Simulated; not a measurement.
# Electrostatic potential of O/W(110)

A slab of O/W(110) between vacuum on both sides (PBE, 6 × 6 k-points in the plane). The curve is the electrostatic potential energy of an electron, averaged over planes parallel to the surface; zero is the Fermi level.

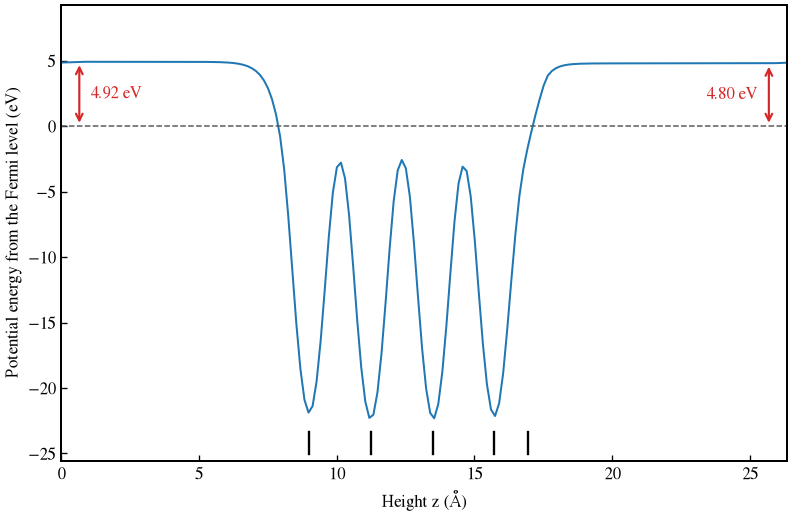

Away from the slab the potential is flat, and its height above the Fermi level is the work function: 4.80 eV on the upper face and 4.92 eV on the lower one. The difference of 0.12 eV is the step that the slab's dipole makes between its two sides. The ticks at the foot mark the five atomic layers, the adsorbate among them, 7.9 Å from the first to the last. There is one O atom to 28.2 Å² of surface. O sits on the upper face alone, in hollows; whether it would rather sit elsewhere isn't told here. The lower face is bare. Near the atoms the curve depends on how their cores are smoothed; only its flat parts count here. With so few layers the work function can still change by about a tenth of an eV as the slab grows.

Unless a measurement is named, the values are calculated.

Run time: 5.4 min on 4 threads of Arm Neoverse V1, shared host (relaxation of atoms and DOS, PBE, W16O, 17 atoms, k-mesh 6×6×1, cutoff 420 eV).
